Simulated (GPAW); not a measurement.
**MgBr2 (1T monolayer): G0W0 on several meshes in GPAW**

Aim: the GW shift of MgBr2 (1T monolayer) against the k mesh.

Program: GPAW 26.7.0. Level of theory: PBE and many-body steps on it, plane waves. Results are calculated unless marked as measured.

## (1) The structure

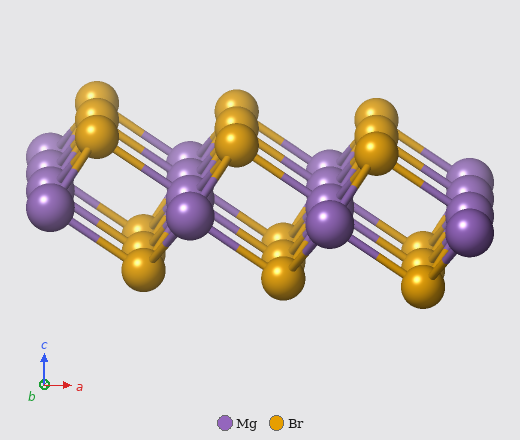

Start, viewed nearly edge on; magnesium purple, bromine orange. 3×3×1 cells are drawn. Some periodic images of atoms are drawn too.

The cell holds 3 atoms: 1 Mg and 2 Br. Cell: a = 3.883 Å, b = 3.883 Å, c = 14.000 Å, α = 90.0°, β = 90.0°, γ = 120.0°. Vacuum lies along c.

Coordinates:

```cif
data_structure
_symmetry_space_group_name_H-M 'P 1'
_symmetry_Int_Tables_number 1
_cell_length_a 3.8830
_cell_length_b 3.8830
_cell_length_c 14.0000
_cell_angle_alpha 90.000
_cell_angle_beta 90.000
_cell_angle_gamma 120.000
_cell_volume 182.81
loop_
_atom_site_label
_atom_site_type_symbol
_atom_site_fract_x
_atom_site_fract_y
_atom_site_fract_z
_atom_site_occupancy
Mg1 Mg 0.00000 0.00000 0.50000 1
Br2 Br 0.33333 0.66667 0.60777 1
Br3 Br 0.66667 0.33333 0.39223 1
```

The structure was relaxed with PBE. The runs that relaxed it are not among those shown.

## (2) Empty states on the mesh, 9×9×1 mesh, 307 bands

This step: GPAW 26.7.0; DFT, PBE, plane waves, PAW.

The sums over transitions need many empty states on a uniform mesh; this step solves for them.

run.py reads:

```python
import json
import numpy as np
from gpaw.mpi import world
from gpaw import GPAW

calc = GPAW('gs.gpw').fixed_density(kpts={'size': (9, 9, 1), 'gamma': True},
    parallel={'domain': 1, 'band': 1},
    txt='nscf.txt')
calc.diagonalize_full_hamiltonian(nbands=307)
calc.write('full.gpw', mode='all')
res = {}
kpts = calc.get_ibz_k_points()
res['kpts'] = kpts
res['eigenvalues'] = [calc.get_eigenvalues(kpt=k) for k in range(len(kpts))]
res['n_electrons'] = calc.get_number_of_electrons()

if world.rank == 0:
    with open('result.json', 'w') as f:
        json.dump(res, f, default=lambda x: x.tolist())
```

Command:

```sh
> mpirun -n 4 gpaw python run.py
```

Numbers of over 12 decimals in the logs are rounded to 6 here.

Log:

```text
Diagonalizing LCAO Hamiltonian
Converting LCAO to pw mode
convergence criteria:
- Maximum integral of absolute [eigenst]ate change: 4e-08 eV^2 / valence electron
maximum number of iterations: 100

SCF iterations
|iter     |     time |      energy | eigst |  dens |
|iter:   1|  |             | +0.90 |       |
|iter:   2|  |             | +0.27 |       |
|iter:   3|  |             | -0.69 |       |
[...]
|iter:  13|  |             | -7.07 |       |
|iter:  14|  |             | -7.24 |       |
|iter:  15|  |             | -7.45c|       |
SCF steps: 15
  __  _  _
 | _ |_)|_||  |
 |__||  | ||/\| - 26.7.0

Input parameters:
  mode=PW(ecut=450.000000),
  convergence={'density': 1e-06, 'bands': -3},
  gpts=array([20, 20, 70]),
  kpts=MonkhorstPack(size=(9, 9, 1), gamma=True),
  maxiter=100,
  nbands=19,
  occupations=Occupations(name='fermi-dirac', width=0.001, fixmagmom=False),
  parallel={'domain': 1, 'band': 1},
  xc=XC(name='PBE')
Matrix size: 4009x4009
# Writing to full.gpw (mode='all')
  [... matrices ...]

timing:  # [seconds]
  Total: 159.040  # ━━━━━━━━━━━━━━━━━━━━━━━━━━━━━━━━━━━━━━━━━━━━━━━━━━━━━━━━━
```

Elapsed: 2.8 min, on 4 MPI ranks of Arm Neoverse V1, shared host; peak memory 5.8 GiB; 11 min of CPU time.

Numbers from this step:

```
gap                                                           : 4.767 eV
k of the valence top                                          : 0, 0, 0
k of the conduction bottom                                    : 0, 0, 0
least direct gap                                              : 4.767 eV
k points computed                                             : 12
lowest point of the top converged band, above the valence top : 81.1005 eV
```

On this mesh the gap is 4.767 eV.

## (3) 9×9×1

Now the one-shot GW correction: screening in the RPA, then the self-energy of the levels asked for.

This step: G0W0 on PBE, plane waves, PAW.

run.py reads:

```python
import json
import numpy as np
from gpaw.mpi import world
from gpaw.response.g0w0 import G0W0

gw = G0W0('full.gpw',
    filename='gw',
    kpts=[0],
    bands=(10, 14),
    ecut=48,
    nbands=138,
    truncation='2D',
    integrate_gamma='sphere',
    q0_correction=True,
    frequencies={'type': 'nonlinear', 'domega0': 0.15, 'omega2': 15.0},
    eta=0.1,
    nblocksmax=True)
gw.calculate()
res = {mode: {k: v for k, v in r.items() if k != 'sigma_eskwn'}
       for mode, r in gw.all_results.items()}

if world.rank == 0:
    with open('result.json', 'w') as f:
        json.dump(res, f, default=lambda x: x.tolist())
```

Command:

```sh
> mpirun -n 4 gpaw python run.py
```

Log:

```text
Using integrator: PointIntegrator
NonLinearFrequencyDescriptor(from 0.000 to 124.434 eV, 188 points)
Nonperiodic BCs:  [False False  True]
Using integrator: PointIntegrator
NonLinearFrequencyDescriptor(from 0.000 to 124.434 eV, 188 points)
Nonperiodic BCs:  [False False  True]
Applying analytical 2D correction to W:
    Evaluating Gamma point contribution to W on a 15x15x1 grid
  ___  _ _ _
 |   || | | |
 | | || | | |
 |__ ||_____|
 |___|

BZ k-points: Symmetries present (total): 12

  [... matrices ...]
81 k-points: 9 x 9 x 1 Monkhorst-Pack grid
12 k-points in the irreducible part of the Brillouin zone
       k-points in crystal coordinates                weights
   0:     0.00000000    0.00000000    0.00000000          1/81
   1:     0.11111111    0.00000000    0.00000000          6/81
   2:     0.22222222   -0.11111111    0.00000000          6/81
   3:     0.22222222    0.00000000    0.00000000          6/81
   4:     0.33333333   -0.11111111    0.00000000         12/81
   5:     0.33333333    0.00000000    0.00000000          6/81
   6:     0.33333333    0.33333333    0.00000000          2/81
   7:     0.44444444   -0.22222222    0.00000000          6/81
   8:     0.44444444   -0.11111111    0.00000000         12/81
   9:     0.44444444    0.00000000    0.00000000          6/81
          ...
  11:     0.44444444    0.44444444    0.00000000          6/81

Distributing spins, k-points and bands (1 x 1 x 4) over 1 process
Number of blocks: 4

Quasi particle states:
k-points (IBZ indices): [0]
Band range: (10, 14)
  [... matrices ...]
Computational parameters:
Plane wave cut-off: 48 eV
Number of bands: 138
Coulomb cutoff: 2D
Broadening: 0.1 eV

fxc modes: GW
Kernel: RPA
Using full-frequency real axis integration
Summing all q:

Calculating screened Coulomb potential
2D Coulomb truncation
NonLinearFrequencyDescriptor(from 0.000 to 124.434 eV, 188 points)
Removing empty qpoint cache files...

Calculating chi0 body with:
    Ground state adapter containing:
    Number of spins: 1
    Number of kpoints: 81
    Number of irreducible kpoints: 12
    Number of completely occupied states: 12
    Number of partially occupied states: 12
    Occupied states memory: 5.126953125 M / cpu

    Linear response parametrization:
    q_c: [0.0, 0.0, 0.0]
    Number of frequency points: 188
    Planewave cutoff: 48.0
    Number of bands: 138
    Number of planewaves: 135
    Broadening (eta): 0.1
    comm.size: 4
    kncomm.size: 1
    blockcomm.size: 4

    Memory estimate of potentially large arrays:
        chi0_wGG: 13.070297 M / cpu
Integrating chi0 body.

Symmetries of q_c:
    Direct symmetries (Uq -> q): 12
    Indirect symmetries (TUq -> q): 0
In total 12 allowed symmetries.

  [... matrices ...]
12 groups of equivalent kpoints. 85.185185% reduction.

Integral kind: spectral function
Integrating chi0 head and wings.

Symmetries of q_c:
    Direct symmetries (Uq -> q): 12
    Indirect symmetries (TUq -> q): 0
In total 12 allowed symmetries.

  [... matrices ...]
12 groups of equivalent kpoints. 85.185185% reduction.

Integral kind: spectral function wings

Calculating chi0 body with:
    Ground state adapter containing:
    Number of spins: 1
    Number of kpoints: 81
    Number of irreducible kpoints: 12
    Number of completely occupied states: 12
    Number of partially occupied states: 12
    Occupied states memory: 5.126953125 M / cpu

[... the further q-points ...]

Results:
f:      Occupation numbers
eps:     KS-eigenvalues [eV]
vxc:     KS vxc [eV]
exx:     Exact exchange [eV]
sigma:   Self-energies [eV]
dsigma:  Self-energy derivatives
Z:       Renormalization factors
qp:      QP-energies [eV]

k-point 0 (0): (0.000, 0.000, 0.000)                GW
band       f     eps     vxc     exx   sigma  dsigma       Z      qp
                                                                   GW
  10   1.000  -3.742 -16.371 -19.913   1.823  -0.221   0.819  -5.149
  11   1.000  -3.742 -16.371 -19.913   1.823  -0.221   0.819  -5.149
  12   0.000   1.024 -10.289  -6.401  -2.426  -0.165   0.859   2.280
  13   0.000   2.289  -9.357  -5.281  -2.653  -0.176   0.850   3.499
```

Elapsed: 2.2 min, on 4 MPI ranks; peak memory 2 GiB.

Numbers from this step:

* G0W0 gap on the points computed: 7.430 eV
* least direct G0W0 gap on the computed points: 7.430 eV
* Z at the valence top: 0.8188
* Z at the conduction bottom: 0.8587
* starting gap on the mesh: 4.767 eV
* k of the valence top: 0, 0, 0
* k of the conduction bottom: 0, 0, 0

The gap on the mesh goes from 4.77 eV to 7.43 eV, a correction of +2.66 eV.

## (4) Empty states on the mesh, 6×6×1 mesh, 148 bands

This step: DFT, PBE, plane waves, PAW.

run.py reads:

```python
import json
import numpy as np
from gpaw.mpi import world
from gpaw import GPAW

calc = GPAW('gs.gpw').fixed_density(kpts={'size': (6, 6, 1), 'gamma': True},
    nbands=172,
    convergence={'bands': 148},
    txt='nscf.txt')
calc.write('full.gpw', mode='all')
res = {}
kpts = calc.get_ibz_k_points()
res['kpts'] = kpts
res['eigenvalues'] = [calc.get_eigenvalues(kpt=k) for k in range(len(kpts))]
res['n_electrons'] = calc.get_number_of_electrons()

if world.rank == 0:
    with open('result.json', 'w') as f:
        json.dump(res, f, default=lambda x: x.tolist())
```

Command:

```sh
> mpirun -n 4 gpaw python run.py
```

Log:

```text
Diagonalizing LCAO Hamiltonian
Converting LCAO to pw mode
convergence criteria:
- Maximum integral of absolute [eigenst]ate change: 4e-08 eV^2 / valence electron
maximum number of iterations: 100

SCF iterations
|iter     |     time |      energy | eigst |  dens |
|iter:   1|  |             | +4.23 |       |
|iter:   2|  |             | +3.00 |       |
|iter:   3|  |             | +1.91 |       |
[...]
|iter:  13|  |             | -6.65 |       |
|iter:  14|  |             | -7.04 |       |
|iter:  15|  |             | -7.49c|       |
SCF steps: 15
  __  _  _
 | _ |_)|_||  |
 |__||  | ||/\| - 26.7.0

Input parameters:
  mode=PW(ecut=450.000000),
  convergence={'bands': 148},
  gpts=array([20, 20, 70]),
  kpts=MonkhorstPack(size=(6, 6, 1), gamma=True),
  maxiter=100,
  nbands=172,
  occupations=Occupations(name='fermi-dirac', width=0.001, fixmagmom=False),
  parallel={},
  xc=XC(name='PBE')
# Writing to full.gpw (mode='all')
  [... matrices ...]

timing:  # [seconds]
  Total: 0.050  # ━━━━━━━━━━━━━━━━━━━━━━━━━━━━━━━━━━━━━━━━━━━━━━━━━━━━━━━━━━━
```

The job ended after 39 s (4 MPI ranks; peak memory 0.94 GiB).

This step gave:

* gap: 4.767 eV
* k of the valence top: 0, 0, 0
* k of the conduction bottom: 0, 0, 0
* least direct gap: 4.767 eV
* k points computed: 7
* lowest point of the top converged band, above the valence top: 49.25 eV

On this mesh the gap is 4.767 eV.

## (5) 6×6×1

This step: G0W0 on PBE, plane waves, PAW.

run.py reads:

```python
import json
import numpy as np
from gpaw.mpi import world
from gpaw.response.g0w0 import G0W0

gw = G0W0('full.gpw',
    filename='gw',
    kpts=[0],
    bands=(10, 14),
    ecut=48,
    nbands=138,
    truncation='2D',
    integrate_gamma='sphere',
    q0_correction=True,
    frequencies={'type': 'nonlinear', 'domega0': 0.15, 'omega2': 15.0},
    eta=0.1,
    nblocksmax=True)
gw.calculate()
res = {mode: {k: v for k, v in r.items() if k != 'sigma_eskwn'}
       for mode, r in gw.all_results.items()}

if world.rank == 0:
    with open('result.json', 'w') as f:
        json.dump(res, f, default=lambda x: x.tolist())
```

Command:

```sh
> mpirun -n 4 gpaw python run.py
```

Log:

```text
Using integrator: PointIntegrator
NonLinearFrequencyDescriptor(from 0.000 to 124.434 eV, 188 points)
Nonperiodic BCs:  [False False  True]
Using integrator: PointIntegrator
NonLinearFrequencyDescriptor(from 0.000 to 124.434 eV, 188 points)
Nonperiodic BCs:  [False False  True]
Applying analytical 2D correction to W:
    Evaluating Gamma point contribution to W on a 23x23x1 grid
  ___  _ _ _
 |   || | | |
 | | || | | |
 |__ ||_____|
 |___|

BZ k-points: Symmetries present (total): 12

  [... matrices ...]
36 k-points: 6 x 6 x 1 Monkhorst-Pack grid + [1/12,1/12,0.000000]
7 k-points in the irreducible part of the Brillouin zone
       k-points in crystal coordinates                weights
   0:     0.00000000    0.00000000    0.00000000          1/36
   1:     0.16666667    0.00000000    0.00000000          6/36
   2:     0.33333333   -0.16666667    0.00000000          6/36
   3:     0.33333333    0.00000000    0.00000000          6/36
   4:     0.33333333    0.33333333    0.00000000          2/36
   5:     0.50000000    0.33333333    0.00000000         12/36
   6:     0.50000000    0.50000000    0.00000000          3/36

Distributing spins, k-points and bands (1 x 1 x 4) over 1 process
Number of blocks: 4

Quasi particle states:
k-points (IBZ indices): [0]
Band range: (10, 14)
  [... matrices ...]
Computational parameters:
Plane wave cut-off: 48 eV
Number of bands: 138
Coulomb cutoff: 2D
Broadening: 0.1 eV

fxc modes: GW
Kernel: RPA
Using full-frequency real axis integration
Summing all q:

Calculating screened Coulomb potential
2D Coulomb truncation
NonLinearFrequencyDescriptor(from 0.000 to 124.434 eV, 188 points)
Removing empty qpoint cache files...

Calculating chi0 body with:
    Ground state adapter containing:
    Number of spins: 1
    Number of kpoints: 36
    Number of irreducible kpoints: 7
    Number of completely occupied states: 12
    Number of partially occupied states: 12
    Occupied states memory: 5.126953125 M / cpu

    Linear response parametrization:
    q_c: [1.3877787807814457e-17, 1.3877787807814457e-17, 0.0]
    Number of frequency points: 188
    Planewave cutoff: 48.0
    Number of bands: 138
    Number of planewaves: 135
    Broadening (eta): 0.1
    comm.size: 4
    kncomm.size: 1
    blockcomm.size: 4

    Memory estimate of potentially large arrays:
        chi0_wGG: 13.070297 M / cpu
Integrating chi0 body.

Symmetries of q_c:
    Direct symmetries (Uq -> q): 12
    Indirect symmetries (TUq -> q): 0
In total 12 allowed symmetries.

  [... matrices ...]
7 groups of equivalent kpoints. 80.555556% reduction.

Integral kind: spectral function
Integrating chi0 head and wings.

Symmetries of q_c:
    Direct symmetries (Uq -> q): 12
    Indirect symmetries (TUq -> q): 0
In total 12 allowed symmetries.

  [... matrices ...]
7 groups of equivalent kpoints. 80.555556% reduction.

Integral kind: spectral function wings

Calculating chi0 body with:
    Ground state adapter containing:
    Number of spins: 1
    Number of kpoints: 36
    Number of irreducible kpoints: 7
    Number of completely occupied states: 12
    Number of partially occupied states: 12
[... the further q-points ...]

Results:
f:      Occupation numbers
eps:     KS-eigenvalues [eV]
vxc:     KS vxc [eV]
exx:     Exact exchange [eV]
sigma:   Self-energies [eV]
dsigma:  Self-energy derivatives
Z:       Renormalization factors
qp:      QP-energies [eV]

k-point 0 (0): (0.000, 0.000, 0.000)                GW
band       f     eps     vxc     exx   sigma  dsigma       Z      qp
                                                                   GW
  10   1.000  -3.742 -16.371 -19.917   1.826  -0.226   0.816  -5.146
  11   1.000  -3.742 -16.371 -19.917   1.826  -0.226   0.816  -5.146
  12   0.000   1.024 -10.289  -6.395  -2.437  -0.165   0.858   2.275
  13   0.000   2.289  -9.357  -5.277  -2.662  -0.182   0.846   3.489
```

Elapsed: 41 s, on 4 MPI ranks; peak memory 1.3 GiB; 2.7 min of CPU time.

This step gave:

- G0W0 gap on the points computed: 7.421 eV
- least direct G0W0 gap on the computed points: 7.421 eV
- Z at the valence top: 0.8159
- Z at the conduction bottom: 0.8582
- starting gap on the mesh: 4.767 eV
- k of the valence top: 0, 0, 0
- k of the conduction bottom: 0, 0, 0

Against G0W0 in GPAW (9×9×1 mesh, 138 bands, screening to 48 eV, full frequency, Hilbert transform), the gap moves by −0.008 eV.

## (6) The runs together

Times are wall times on 4 MPI ranks of Arm Neoverse V1, shared host, good to a factor of about two.

```csv
run,mesh,bands,screening cutoff (eV),DFT gap (eV),gap on the mesh (eV),direct (eV),time
9×9×1,9×9×1,138,48,4.767,7.430,7.430,2.2 min
6×6×1,6×6×1,138,48,4.767,7.421,7.421,41 s
```

## (7) Outcome

```yaml
9x9x1: 7.430 eV
6x6x1: 7.421 eV
known_limits: not at the basis limit; no spin-orbit coupling
```

**Reading.** 6×6×1: −0.008 eV against 9×9×1. Bands and cutoff are finite, so the gap is not at the basis limit. The miss can reach some tenths of an eV and take either sign; the mesh is an error of its own. These stock PAW sets were not made for GW; the filled d or f shell of Br lies in the frozen core, which bears on start and correction. In the G0W0 runs levels were corrected at 1 k point alone, so a gap called «on the mesh» is the least over those, and an edge elsewhere would be missed. The many-body steps are scalar-relativistic: spin-orbit coupling is not in them.

[Paths, hosts, dates, memory and timing lines, banners, echoed tables and standing remarks are left out of the program output.]

[Logs are printed without paths, hosts, clocks, repeated set-up lines and the standing remarks that a program may print on its own settings, such as how far it seeks lower states.]

[Runs of the session that timed out or met a known fault of the program may be left out.]

[Hosts, paths, dates, database ids (printed as entryN), source tags and the programs' standing remarks are cut or masked in the printed files.]
